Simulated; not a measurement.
# CoSi2/ZnS/CoSi2: the effect of an inserted layer, part 3 of 6

The clean CoSi2/ZnS/CoSi2 junction against two with a changed interface. Both electrodes are CoSi2 fluorite(111); the barrier is ZnS wurtzite(0001) (whole bilayers). In the first transport cell, after relaxation, the nearest pair of electrode and barrier is Si–S at 2.33 Å, along the normal, at the lower face and Si–Zn at 2.50 Å, along the normal, at the upper one. Added layers are forced onto the same net, whatever their own spacing. All share a net of side 3.79 Å, which strains the lower electrode by +0.0 % and the barrier by -1.6 %, against typed lattice constants near PBE's. The first steps treat the bulk electrodes alone.

PBE DFT, plane waves, PAW files (the session's first sound run).

So far. Step 3 (Relaxing the interfaces, 12 atoms): The largest force component on a free atom ends at 0.033 eV/Å. The work functions of the outer faces are 5.44 and 4.88 eV.

## (4) T(E) of the junction, inserted clean, atomic planes in the barrier 4

This step: PBE DFT, plane waves, PAW files; ballistic transmission by layer matching between semi-infinite leads.

System of this step: CoSi2/ZnS/CoSi2. The cell holds 56 atoms: 18 Co, 34 Si, 2 S and 2 Zn. Its edges and angles: a = 3.790 Å, b = 3.790 Å, c = 73.816 Å, α = 90.0°, β = 90.0°, γ = 120.0°. Regions: left electrode, 26 atoms (9 Co and 17 Si); barrier, 4 atoms (2 S and 2 Zn); right electrode, 26 atoms (17 Si and 9 Co). Vacuum lies along c.

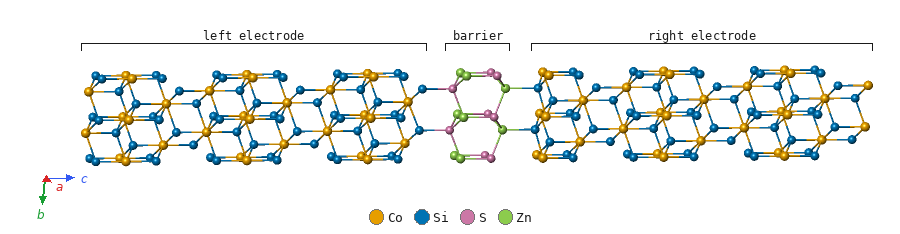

The cell of this step (cobalt orange, silicon blue, sulfur pink, zinc green). 1×2×1 cells are drawn. Some periodic images of atoms are drawn too.

The relaxed core is set between ideal electrode layers (this cell holds 4 atomic planes between the electrodes; where that differs from the relaxed slab, whole periods were copied in or cut out without a new relaxation), which the solver continues as semi-infinite leads. A wide energy window on a coarse mesh (12×12) shows where the Fermi level lies against the barrier's bands; the projected density of states shows how far the metals' states reach in.

input.yaml

```yaml
crystal:
  lattice:
    - [3.79, 0.0, 0.0]
    - [-1.895, 3.2822362803, 0.0]
    - [0.0, 0.0, 73.8164343054]
  atoms:
    - { symbol: Co, position: [0.66666667, 0.33333333, 0.0948298311] }
    - { symbol: Si, position: [0.0, 0.0, 0.105274964] }
    - { symbol: Si, position: [0.66666667, 0.33333333, 0.1262674872] }
    - { symbol: Co, position: [0.0, 0.0, 0.1367126201] }
    - { symbol: Si, position: [0.33333333, 0.66666667, 0.147157753] }
    - { symbol: Si, position: [0.0, 0.0, 0.1681502762] }
    - { symbol: Co, position: [0.33333333, 0.66666667, 0.1785954091] }
    - { symbol: Si, position: [0.66666667, 0.33333333, 0.189040542] }
    - { symbol: Si, position: [0.33333333, 0.66666667, 0.2100330653] }
    - { symbol: Co, position: [0.66666667, 0.33333333, 0.2204781981] }
    - { symbol: Si, position: [0.0, 0.0, 0.230923331] }
    - { symbol: Si, position: [0.66666667, 0.33333333, 0.2519158543] }
    - { symbol: Co, position: [0.0, 0.0, 0.2623609871] }
    - { symbol: Si, position: [0.33333333, 0.66666667, 0.27280612] }
    - { symbol: Si, position: [0.0, 0.0, 0.2937986433] }
    - { symbol: Co, position: [0.33333333, 0.66666667, 0.3042437761] }
    - { symbol: Si, position: [0.66666667, 0.33333333, 0.314688909] }
    - { symbol: Si, position: [0.33333333, 0.66666667, 0.3356814323] }
    - { symbol: Co, position: [0.66666667, 0.33333333, 0.3461265652] }
    - { symbol: Si, position: [0.0, 0.0, 0.356571698] }
    - { symbol: Si, position: [0.66666667, 0.33333333, 0.3775642213] }
    - { symbol: Co, position: [0.0, 0.0, 0.3880093542] }
    - { symbol: Si, position: [0.33333333, 0.66666667, 0.398454487] }
    - { symbol: Si, position: [0.0, 0.0, 0.4194470103] }
    - { symbol: Co, position: [0.33333333, 0.66666667, 0.4298921432] }
    - { symbol: Si, position: [0.66666667, 0.33333333, 0.4416909178] }
    - { symbol: S, position: [0.66666667, 0.33333333, 0.4732050806] }
    - { symbol: Zn, position: [0.0, 0.0, 0.4845561552] }
    - { symbol: S, position: [0.0, 0.0, 0.5162746882] }
    - { symbol: Zn, position: [0.66666667, 0.33333333, 0.5280644359] }
    - { symbol: Si, position: [0.66666667, 0.33333333, 0.5619030953] }
    - { symbol: Co, position: [0.0, 0.0, 0.5701078568] }
    - { symbol: Si, position: [0.33333333, 0.66666667, 0.5805529897] }
    - { symbol: Si, position: [0.0, 0.0, 0.601545513] }
    - { symbol: Co, position: [0.33333333, 0.66666667, 0.6119906458] }
    - { symbol: Si, position: [0.66666667, 0.33333333, 0.6224357787] }
    - { symbol: Si, position: [0.33333333, 0.66666667, 0.643428302] }
    - { symbol: Co, position: [0.66666667, 0.33333333, 0.6538734348] }
    - { symbol: Si, position: [0.0, 0.0, 0.6643185677] }
    - { symbol: Si, position: [0.66666667, 0.33333333, 0.685311091] }
    - { symbol: Co, position: [0.0, 0.0, 0.6957562239] }
    - { symbol: Si, position: [0.33333333, 0.66666667, 0.7062013567] }
    - { symbol: Si, position: [0.0, 0.0, 0.72719388] }
    - { symbol: Co, position: [0.33333333, 0.66666667, 0.7376390129] }
    - { symbol: Si, position: [0.66666667, 0.33333333, 0.7480841457] }
    - { symbol: Si, position: [0.33333333, 0.66666667, 0.769076669] }
    - { symbol: Co, position: [0.66666667, 0.33333333, 0.7795218019] }
    - { symbol: Si, position: [0.0, 0.0, 0.7899669347] }
    - { symbol: Si, position: [0.66666667, 0.33333333, 0.810959458] }
    - { symbol: Co, position: [0.0, 0.0, 0.8214045909] }
    - { symbol: Si, position: [0.33333333, 0.66666667, 0.8318497238] }
    - { symbol: Si, position: [0.0, 0.0, 0.852842247] }
    - { symbol: Co, position: [0.33333333, 0.66666667, 0.8632873799] }
    - { symbol: Si, position: [0.66666667, 0.33333333, 0.8737325128] }
    - { symbol: Si, position: [0.33333333, 0.66666667, 0.894725036] }
    - { symbol: Co, position: [0.66666667, 0.33333333, 0.9051701689] }
kpoints:
  mp_grid: { grid: [8, 8, 1] }
scf:
  occupations: { method: fermi_dirac, width: 0.1 }
  max_iter: 150
hamiltonian:
  xc: pbe
output:
  transmission:
    kmesh: [12, 12]
    e_range: [-2, 3]
    de: 0.1
    leads: [[11, 14], [42, 45]]
  dos: { projected: true, e_range: [-6, 5], de: 0.05 }
  write_potential: true
  write_density: true
  volumetric_format: npy
```

Run with:

```console
> dft run input.yaml --threads 8 --pin off --max-ram 24576MiB --backend cpu --events-out ev --progress --plain --runs-dir out
```

Numbers of over 12 decimals in the logs are rounded to 6 here.

Output:

```text
[...]
Crystal: 56 atoms, lattice volume = 918.252 Å³
Basis set: ecut = 420 eV, 17983 PW (Γ)
Bands: 295, of which v1, the nominal top of the filled ones, is band 239 counted from 1 (238 counted from 0)
Symmetry: 6 space group operations
[...]
k-points: 10 of 64 (time reversal used)
[...]
SCF iter   1: F=—  HF=-122352.741125 eV  |F-HF|=—  |Δ(HF+E_count)|=         —  Δρ=1.58e-2  dr2=1.84e2  ethr=1.77e-3  ⟨swp⟩=7.9  Hψ=14178  notcnv=0  defer=133
[...]
SCF iter  13: F=-122352.388464 eV  HF=-122352.388464 eV  |F-HF|=6.37e-8  |Δ(HF+E_count)|=   7.89e-9  Δρ=2.50e-6  dr2=7.92e-8  ethr=2.09e-11  ⟨swp⟩=15.7  Hψ=13775  notcnv=0
SCF 1 converged in 13 iterations: F = -122352.388464 eV  dr2 = 7.92e-8
[...]
transmission: 140 of 1330 steps passed
transmission: 270 of 1330 steps passed
[...]
transmission: 1330 of 1330 steps passed
WARN: The output density's exchange-correlation potential varies sharply where the density is thin. Do not read a vacuum level from v_tot or v_xc, or from such a field of the output density. On a cell that repeats whose density bears no net charge and no dipole along the vacuum's axis use v_es (v_loc + v_h of the components); under efield.dipole_correction with no amplitude use v_es + v_field, which holds any externa [...]
SCF converged after 13 iterations
Free energy (F): -122352.388464 eV
[...]
Internal energy: -122351.600983 eV  (E = F + TS)
E sigma→0 (E₀):  -122351.994723 eV
Entropy (-TS):   -0.787481 eV (-14.062 meV/atom)
Fermi energy:    9.184449 eV
[...]
--- Band table (eV; the first three rows and the last of 10) ---
  k-point 0: bands = [... 235 lower, 10.7288, 10.7288, 10.9916, 11.0726, 11.1369, 11.1864, 11.1864, 11.1883, ... 52 higher]
  k-point 1: bands = [... 235 lower, 10.2320, 10.4147, 10.4555, 10.4778, 10.6404, 10.6602, 10.7141, 10.7698, ... 52 higher]
  k-point 2: bands = [... 235 lower, 9.4099, 9.5095, 9.6908, 9.7124, 9.7797, 9.9605, 10.0571, 10.0705, ... 52 higher]
  k-point 9: bands = [... 235 lower, 8.5883, 8.6130, 8.6333, 8.6533, 8.6667, 8.6703, 8.7001, 8.7041, ... 52 higher]
--- Transmission ---
  basis      : 109 plane waves across, 70 finite elements along
  points     : 19, standing for a mesh of 12 x 12
  energies   : 51 from -2.000000 to 3.000000 eV about the Fermi level, 0.100000 eV apart; the leads are filled to 0.000000 eV, and channels, transmission and decay are at 0.000000 eV
  crystal 0  : Si2Co1, at the sites [11, 14], period 3.0916 Å, over 25.76 Å; its Hamiltonian steps by up to 8.0 meV
    offset         : up to 0.0000 Å between an atom of the period and one for which it stands
    channels       : 1.270833e0 a spin
    conductance    : none, the energies end too early or step too widely for 300 K: set another output.transmission.e_range or a lower de, or, where they end at an eighth of basis.ecutwfc, a higher one
    slowest decay  : 0.1535 /Å at (0.4167, 0.0833)
[...]
channels       : 1.270833e0 a spin
[...]
slowest decay  : 0.1536 /Å at (0.4167, 0.0833)
  junction   : crystal 0 to crystal 1, 20.91 to 52.90 Å
    transmission   : 4.500408e-2 a spin
[...]
```

The job ended after 3.6 min (8 threads of Intel Xeon Platinum 8259CL at 2.50GHz (Skylake/Cascade Lake), shared host; peak memory 9.9 GiB).

In the SCF lines HF is the Harris–Foulkes energy and dr2 the Hartree energy of the density residual, in eV; the loop may stop once dr2 is under the threshold and the program's other checks hold. Hψ counts applications of the Hamiltonian.

Numbers from this step:

| Property | Result |
| --- | --- |
| free energy | -122352.3885 eV |
| Fermi energy | 9.184 eV |
| level to which the leads are filled | 0 eV from the Fermi level |
| transmission at the Fermi level (a spin, zone mean) | 0.04500 |
| channels of the lower lead | 1.271 |
| channels of the upper lead | 1.271 |
| potential step in the lower lead | 8 meV |
| potential step in the upper lead | 5 meV |

One spin. The transmission, zone mean by energy, zero at the Fermi level:

```tsv
energy (eV)	transmission, zone mean
-2.00	0.0706
-1.90	0.149
-1.60	0.102
-1.50	0.159
-1.20	0.0647
-1.10	0.142
-0.80	0.0940
-0.50	0.117
-0.10	0.0311
0.00	0.0450
0.30	0.0204
0.70	0.0174
1.10	0.0124
1.50	0.0312
1.80	0.0517
2.20	0.193
2.40	0.419
2.60	0.343
3.00	0.204
```

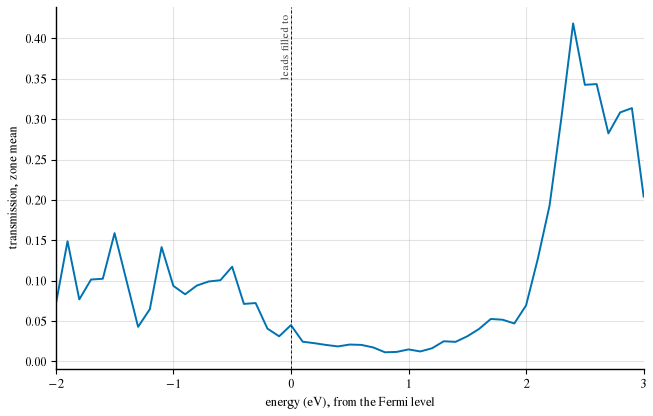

Transmission, zone mean, plotted against energy.

One spin. Table of open channels, zone mean by energy, zero at the Fermi level:

```tsv
energy (eV)	lower lead	upper lead
-2.000	1.49	1.49
-1.500	1.28	1.28
-1.000	1.63	1.63
-0.500	1.84	1.84
0.000	1.27	1.27
0.500	0.979	0.979
1.000	0.556	0.556
1.500	0.514	0.514
2.000	1.30	1.30
2.500	1.80	1.80
3.000	0.875	0.833
```

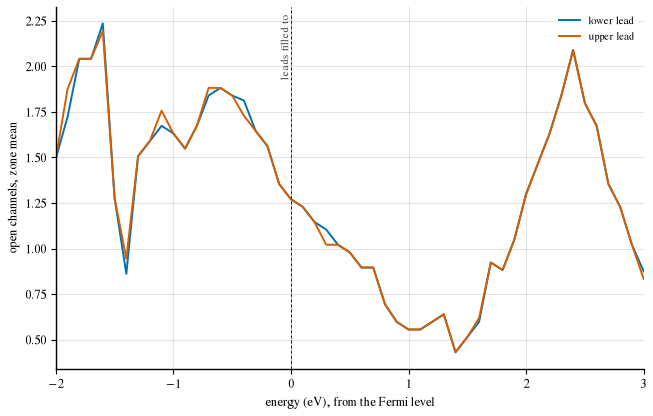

Open channels, zone mean, plotted against energy.

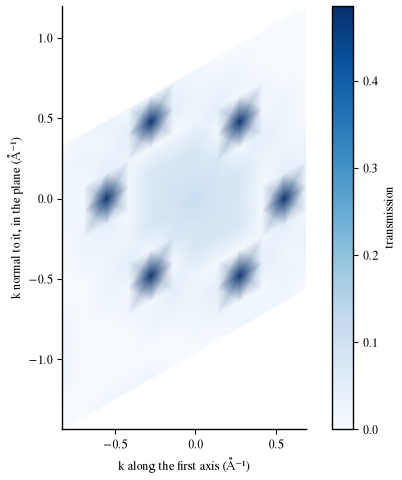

Transmission over k1 and k2. At 0.0000 eV from the Fermi level.

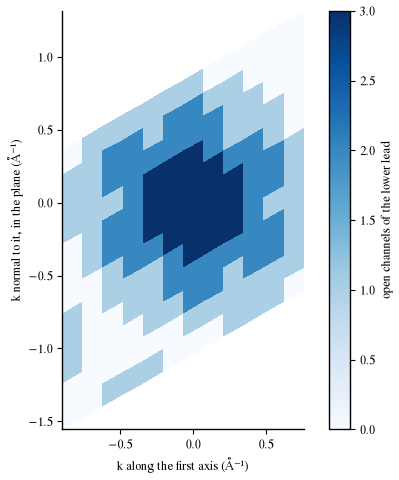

Open channels of the lower lead over k1 and k2. At 0.0000 eV from the Fermi level.

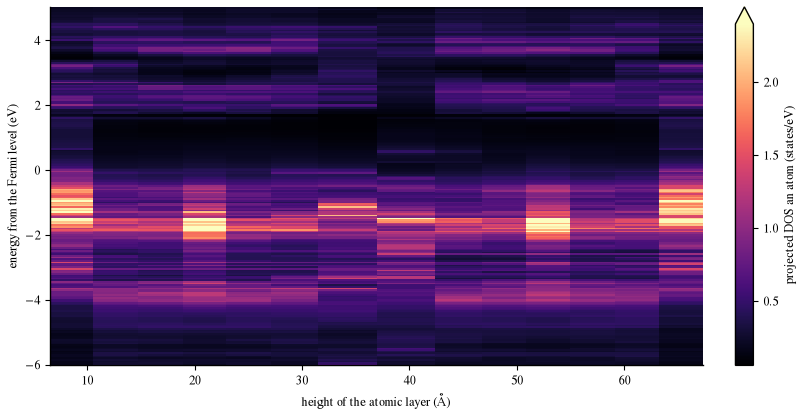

Projected DOS an atom over height of the atomic layer and energy from the Fermi level. Layers: Co Si Si Co Si Si Co Si Si Co Si Si Co Si Si Co Si Si Co Si Si Co Si Si Co Si S Zn S Zn Si Co Si Si Co Si Si Co Si Si Co Si Si Co Si Si Co Si Si Co Si Si Co Si Si Co; projections on atoms miss part of the total, and the computed bands can run out at the top of the range; a column is the mean of 4 neighbouring layers, the last of those left over.

At the Fermi level the transmission is 0.045, as a zone mean for one spin on this coarse mesh. At the Fermi level the layers of this cell's barrier hold from 0.022 to 0.16 states an eV and atom. In the worse lead the potential repeats within 8 meV, which the program lets pass.

## (5) Conductance, inserted clean, atomic planes in the barrier 4

The conductance needs T(E) within ten thermal energies of the Fermi level, on steps under 1.5 kT, and a finer mesh (24×24), since the current can rest on few wavevectors.

input.yaml: that of step 4 with these lines changed.

```diff
@@ -71,9 +71,5 @@
   transmission:
-    kmesh: [12, 12]
-    e_range: [-2, 3]
-    de: 0.1
+    kmesh: [24, 24]
+    e_range: [-0.26, 0.27]
+    de: 0.0375
     leads: [[11, 14], [42, 45]]
-  dos: { projected: true, e_range: [-6, 5], de: 0.05 }
-  write_potential: true
-  write_density: true
-  volumetric_format: npy
```

Output:

```text
[...]
Crystal: 56 atoms, lattice volume = 918.252 Å³
Basis set: ecut = 420 eV, 17983 PW (Γ)
Bands: 295, of which v1, the nominal top of the filled ones, is band 239 counted from 1 (238 counted from 0)
Symmetry: 6 space group operations
[...]
k-points: 10 of 64 (time reversal used)
[...]
SCF iter   1: F=—  HF=-122352.741125 eV  |F-HF|=—  |Δ(HF+E_count)|=         —  Δρ=1.58e-2  dr2=1.84e2  ethr=1.77e-3  ⟨swp⟩=7.9  Hψ=14178  notcnv=0  defer=133
[...]
SCF iter  13: F=-122352.388464 eV  HF=-122352.388464 eV  |F-HF|=6.37e-8  |Δ(HF+E_count)|=   7.89e-9  Δρ=2.50e-6  dr2=7.92e-8  ethr=2.09e-11  ⟨swp⟩=15.7  Hψ=13775  notcnv=0
SCF 1 converged in 13 iterations: F = -122352.388464 eV  dr2 = 7.92e-8
[...]
transmission: 340 of 3294 steps passed
transmission: 664 of 3294 steps passed
[...]
transmission: 3294 of 3294 steps passed
SCF converged after 13 iterations
Free energy (F): -122352.388464 eV
[...]
Internal energy: -122351.600983 eV  (E = F + TS)
E sigma→0 (E₀):  -122351.994723 eV
Entropy (-TS):   -0.787481 eV (-14.062 meV/atom)
Fermi energy:    9.184449 eV
[...]
--- Band table (eV; the first three rows and the last of 10) ---
  k-point 0: bands = [... 235 lower, 10.7288, 10.7288, 10.9916, 11.0726, 11.1369, 11.1864, 11.1864, 11.1883, ... 52 higher]
  k-point 1: bands = [... 235 lower, 10.2320, 10.4147, 10.4555, 10.4778, 10.6404, 10.6602, 10.7141, 10.7698, ... 52 higher]
  k-point 2: bands = [... 235 lower, 9.4099, 9.5095, 9.6908, 9.7124, 9.7797, 9.9605, 10.0571, 10.0705, ... 52 higher]
  k-point 9: bands = [... 235 lower, 8.5883, 8.6130, 8.6333, 8.6533, 8.6667, 8.6703, 8.7001, 8.7041, ... 52 higher]
--- Transmission ---
  basis      : 109 plane waves across, 54 finite elements along
  points     : 61, standing for a mesh of 24 x 24
  filling    : by the input's occupations and mesh, since the crystals that have channels conduct as metals do. If one of these is a semiconductor, that mesh has misplaced its level
[...]
filled         : 11.8 meV over the level at which it is neutral
    channels       : 1.307292e0 a spin
    conductance    : 8.0963e14 S/m² at 300 K; may be off by some 0.0 % by where its bands' edges are placed, 3.7 % from the k-mesh, 0.9 % from the distance to neutral
    slowest decay  : 0.0884 /Å at (0.3333, 0.2083)
[...]
filled         : 13.8 meV over the level at which it is neutral
    channels       : 1.286458e0 a spin
[...]
slowest decay  : 0.0174 /Å at (0.2917, 0.2500)
  junction   : crystal 0 to crystal 1, 20.91 to 52.90 Å
    transmission   : 3.354587e-2 a spin
    conductance    : 1.9100e13 S/m² at 300 K (1.8730e13 on every other point, 1.9144e13 on every other energy)
    error estimate : 0.2 % from the energy spacing and 0.0 % from band edges of the leads and from resonances (wavevectors taken as independent; lower de), 10.0 % from the k-mesh, 3.3 % from the steps of its leads' Hamiltonians or their offsets (lay more layers), 1.3 % from the distance to neutral
    resistance     : 5.1122e-2 Ω µm² beyond half of each lead's own
```

Run time: 3.7 min. Hardware: 8 threads; peak memory 9.4 GiB; 25 min of CPU time.

Numbers from this step:

| Quantity | Value |
| --- | --- |
| transmission at the Fermi level (a spin, zone mean) | 0.03355 |
| channels of the lower lead | 1.307 |
| channels of the upper lead | 1.286 |
| ballistic conductance of the lower lead | 8.10e14 S/m² |
| ballistic conductance of the upper lead | 8.09e14 S/m² |
| junction conductance | 1.91e13 S/m² |
| error estimates by source, in the log's order | 0.2, 0, 10, 3.3, 1.3 % |
| resistance-area product beyond the leads | 0.05112 Ω um² |

One spin. The transmission, zone mean by energy, zero at the Fermi level:

```tsv
energy (eV)	transmission, zone mean
-0.260	0.0452
-0.223	0.0417
-0.185	0.0393
-0.147	0.0372
-0.110	0.0339
-0.072	0.0321
-0.035	0.0309
0.003	0.0335
0.040	0.0291
0.077	0.0269
0.115	0.0259
0.152	0.0252
0.190	0.0241
0.228	0.0242
0.265	0.0236
```

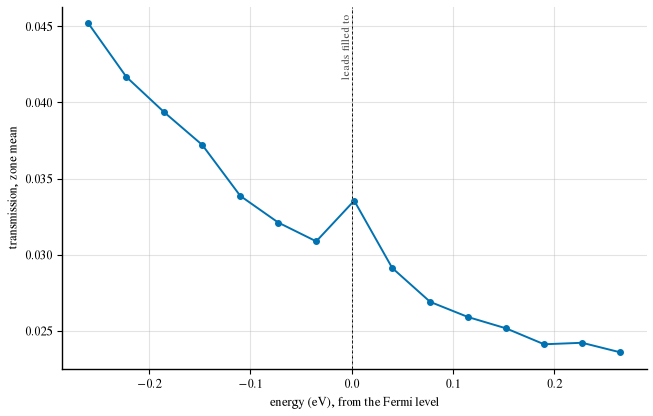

Transmission, zone mean, plotted against energy.

One spin. Open channels, zone mean against energy, zero at the Fermi level:

```tsv
energy (eV)	lower lead	upper lead
-0.260	1.56	1.54
-0.223	1.54	1.54
-0.185	1.49	1.49
-0.147	1.44	1.44
-0.110	1.40	1.40
-0.072	1.38	1.38
-0.035	1.32	1.32
0.003	1.31	1.29
0.040	1.26	1.26
0.077	1.21	1.21
0.115	1.21	1.21
0.152	1.20	1.20
0.190	1.16	1.16
0.228	1.14	1.14
0.265	1.09	1.09
```

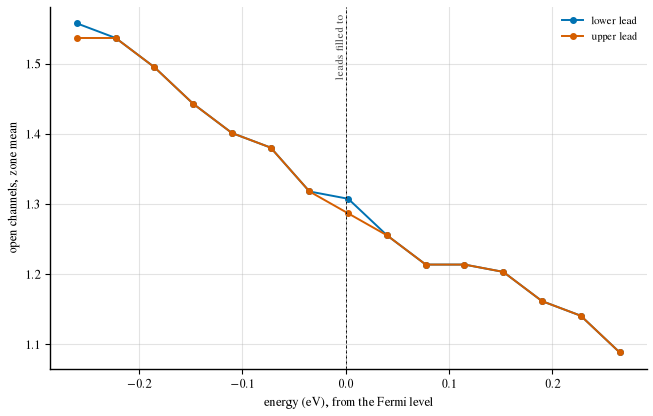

Open channels, zone mean, plotted against energy.

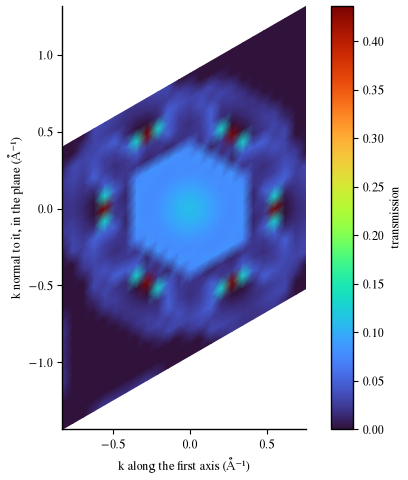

Transmission over k1 and k2. At 0.0025 eV from the Fermi level.

G = 1.9e13 S/m² (1/G = 0.0524 Ω µm²). The largest error estimate is 10 %, from the mesh across the current. In the worse lead the potential repeats within 8 meV, which the program lets pass. By hand, Landauer's formula with T at one energy: G = (e²/h) ΣT / A = 3.874e-5 S × 0.0671 / 12.44 Å² = 2.1e13 S/m², with T summed over both spins. The printed value averages T over the Fermi window and is 0.91 times this.

(Part 3 of 6 ends here.)

[Logs are printed without paths, hosts, clocks, repeated set-up lines and the standing remarks that a program may print on its own settings, such as how far it seeks lower states.]

[Hosts, paths, dates, database ids (printed as entryN), source tags and the programs' standing remarks are cut or masked in the printed files.]
